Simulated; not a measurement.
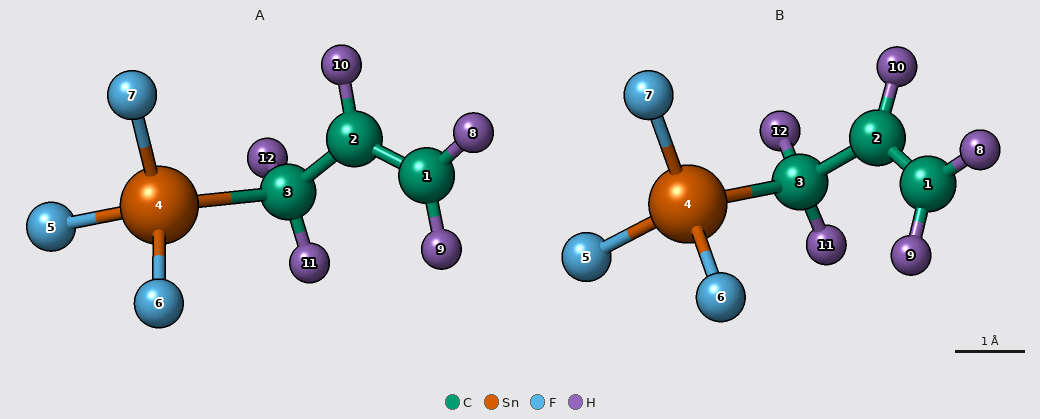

Two geometries of C₃H₅F₃Sn (coarse preliminary run), drawn at one scale. One is the start of a relaxation, the other its converged end. Style: ball-and-stick. Shown from a free direction.

The calculation used RKS PBE-D4/def2-SVP. (force threshold 0.03 eV/Å; at most 200 steps)

**Which of the two is the end point?**

Structure A is the relaxed one. The start comes from a force field. The atom that moves furthest after the best rigid fit is H9 (0.85 Å). Largest moves by element: H 0.85 Å, F 0.64 Å, C 0.31 Å, Sn 0.14 Å. Some distances before and after: C3–Sn4 2.081 → 2.184 Å, Sn4–F6 2.003 → 1.948 Å, Sn4–F5 1.983 → 1.950 Å, Sn4–F7 1.916 → 1.949 Å. Bond angles that change, for instance: Sn4–C3–H11 113.6° → 104.9°, C2–C3–H12 105.7° → 114.2°, C3–Sn4–F5 109.5° → 115.9°. Among other motions, groups turn about C2–C3 by about 35°, C3–Sn4 by about 20°. The energy falls by 33.4 kJ/mol in 22 geometry steps. The largest force component goes from 2.6 to 0.013 eV/Å. Cost: 39 s on 4 threads of Arm Neoverse V2, with other jobs on the host.
